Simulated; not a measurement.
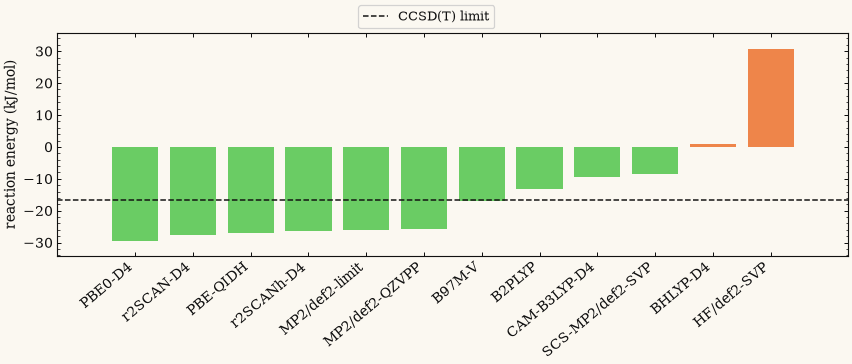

Electronic reaction energy of C₃H₁₀B₂ (BCCBC) + BH₃ (B) → C₂H₈B₂ (BCCB) + CH₅B (BC) (SMILES in brackets) at several levels (functionals in def2-TZVPP unless a basis is named), isolated molecules at PBE0-D4 triple-zeta geometries, minima by their frequencies, no zero-point or thermal terms. The line is frozen-core CCSD(T) at the basis limit (MP2 extrapolated from triple and quadruple zeta, plus CCSD(T) less MP2 in a smaller set). PBE-QIDH and B2PLYP hold a correlation term that converges slowly with the basis, so part of the distance to the limit is basis error. No dispersion term is added to PBE-QIDH and B2PLYP. The distance of MP2/def2-QZVPP, SCS-MP2/def2-SVP and HF/def2-SVP to the limit includes basis error.

What do zero-point energy and temperature add?

Answer. Zero-point change 8.5 kJ/mol; at 298.15 K and 1 bar the CCSD(T) limit plus thermal terms gives an enthalpy of reaction of −12.7 and a free energy of −8.1 kJ/mol (harmonic PBE0-D4 modes, ideal gas).

Give the values.

Answer.
```csv
level,kJ/mol,less CCSD(T) limit
PBE0-D4,−29.4,−12.8
r2SCAN-D4,−27.5,−10.9
PBE-QIDH,−27.0,−10.4
r2SCANh-D4,−26.4,−9.8
MP2/def2-limit,−25.9,−9.3
MP2/def2-QZVPP,−25.7,−9.1
B97M-V,−17.1,−0.5
B2PLYP,−13.2,3.4
CAM-B3LYP-D4,−9.3,7.3
SCS-MP2/def2-SVP,−8.5,8.1
BHLYP-D4,1.0,17.6
HF/def2-SVP,30.7,47.4
CCSD(T) limit,−16.6,0.0
```

Known limits of this run: one conformer of each flexible molecule.
